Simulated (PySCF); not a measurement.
## Electronic structure of C2H6BiF3 (Bi(CH3)2(F)3) in real space

Input file:

```
mol = gto.M(atom='''
Bi     0.00000    -0.00000     0.00000
C      0.00000    -0.00000     2.25589
H     -0.78029     0.73404     2.51842
H     -0.24555    -1.04277     2.51842
H      1.02584     0.30873     2.51842
C     -0.00000     0.00000    -2.25589
H     -0.78029     0.73404    -2.51842
H      1.02584     0.30873    -2.51842
H     -0.24555    -1.04277    -2.51842
F      2.00595     0.58723     0.00000
F     -1.51153     1.44359     0.00000
F     -0.49442    -2.03082    -0.00000''',
    basis={'Bi': 'def2-SVP', 'C': 'def2-SVP', 'H': 'def2-SVP', 'F': 'def2-SVP'},
    ecp={'Bi': 'def2-SVP'},
    charge=0, spin=0)
mf = dft.RKS(mol, xc='PBE')
mf.grids.atom_grid = (75, 302)  # f atoms: at least (60, 302), unpruned
mf = mf.density_fit()  # Bi def2-universal-JKFIT, C def2-universal-JKFIT, H def2-universal-JKFIT, F def2-universal-JKFIT
mf.conv_tol = 1e-09; mf.max_cycle = 55
mf.kernel(dm0)
```

Run with:

```sh
OMP_NUM_THREADS=2 python run.py
```

Core potentials replace the inner electrons of Bi.

These are results of RKS PBE, Bi def2-SVP with ECP60, C def2-SVP, H def2-SVP, F def2-SVP; non-relativistic Hamiltonian with scalar-relativistic core potentials where named; density fitting (PySCF 2.14.0), not measurements.

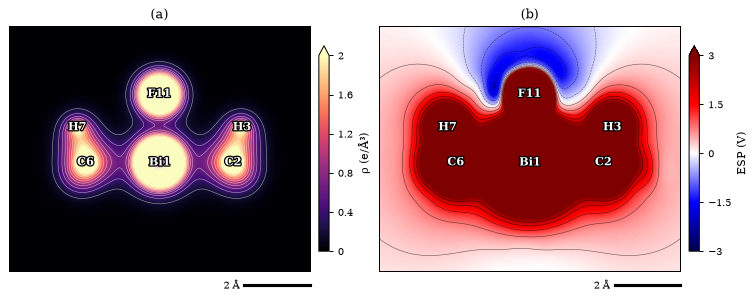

Figure 1. (a) electron density; (b) electrostatic potential on the plane of atoms Bi1, C6 and H7.

> Read the bonding off the picture.

The plane passes through Bi, C, H and F nuclei. Bi–F (2.09 Å): ρ is about 0.68 e/Å³ halfway. C–Bi (2.26 Å): ρ is about 0.66 e/Å³ halfway. C–H (1.10 Å): ρ at the midpoint is about 1.9 e/Å³. In this plane, outside the dense part of the molecule, the potential is most negative (−1.9 V) near F11.

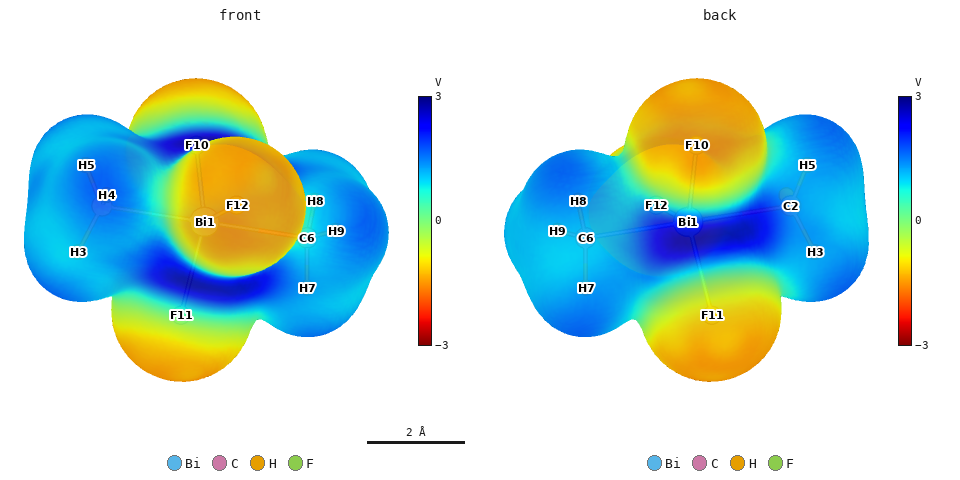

Figure 2. The electrostatic potential painted on the density surface at 0.004 e/bohr³, seen from the front and from behind; red is negative and blue positive.

> Where is the surface potential most negative and most positive?

The most negative region (about −1.5 V) lies over F10, F11 and F12, the most positive (about +2.7 V) over Bi1.

> How polar is the molecule by this calculation?

Its dipole moment is zero.

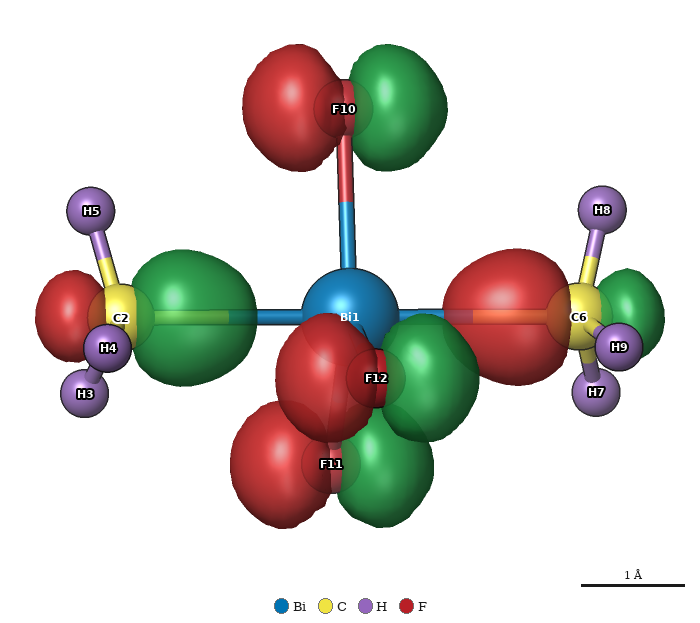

Figure 3. The HOMO−1 at ±0.15 Å⁻³ᐟ² (green and red are the two phases), seen across its widest extent.

> Where does this orbital lie, and at what energy?

Its weight (Hirshfeld) is mainly on F11 (about 20 %), F12 (about 20 %), F10 (about 20 %), C2 (about 10 %), C6 (about 10 %) and Bi1 (about 10 %). Its energy is −7.38 eV.

The PySCF run behind this (12 atoms in its input) took 26 s (wall time) on 2 threads of AMD EPYC 7R43 (Zen 3). The host was shared with other jobs.
